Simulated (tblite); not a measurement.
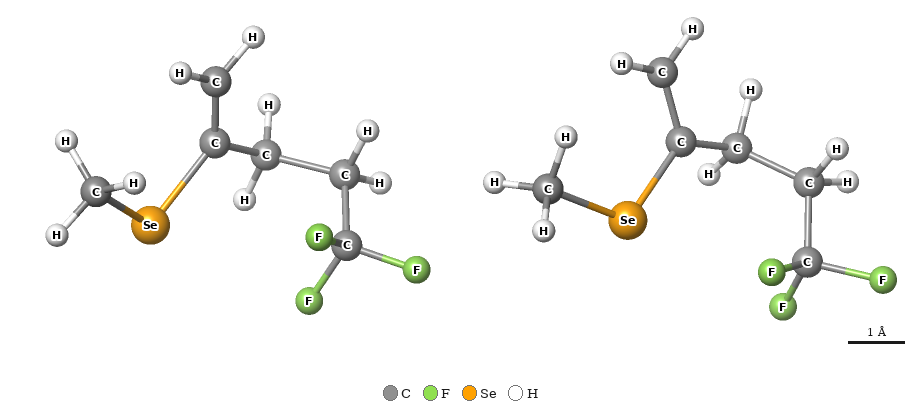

Two geometries of C6H9F3Se, drawn at one scale. One is the start of a relaxation, the other its converged end. The picture is a ball-and-stick view, seen from a free direction.

The calculation used GFN2-xTB geometry optimisation, gas phase in tblite 0.8.0. 

> Which one is relaxed?

The left one is the relaxed one. The largest move after the best rigid fit is that of an H atom, 0.99 Å. By element the largest moves are H 0.99 Å, F 0.72 Å, Se 0.69 Å, C 0.39 Å. Near-neighbour distances that change, for instance: C–F 1.424 → 1.346 Å, C–C 1.453 → 1.507 Å, C–H 1.141 → 1.092 Å, C–C 1.486 → 1.533 Å. Bond angles that change, for instance: C–C–Se 127.0° → 112.7°, C–Se–C 114.6° → 101.3°, C–C–Se 115.7° → 124.6°. Among other motions, groups turn about C–C by about 40°, C–Se by about 30°. After 132 geometry steps the energy has fallen by 103.0 kJ/mol.

Cost: the GFN2-xTB geometry optimisation behind this (19 atoms in its input) took 0.91 s (wall time) on one thread of Arm Neoverse V2, with a peak memory of 0.18 GiB. The host was shared with other jobs.
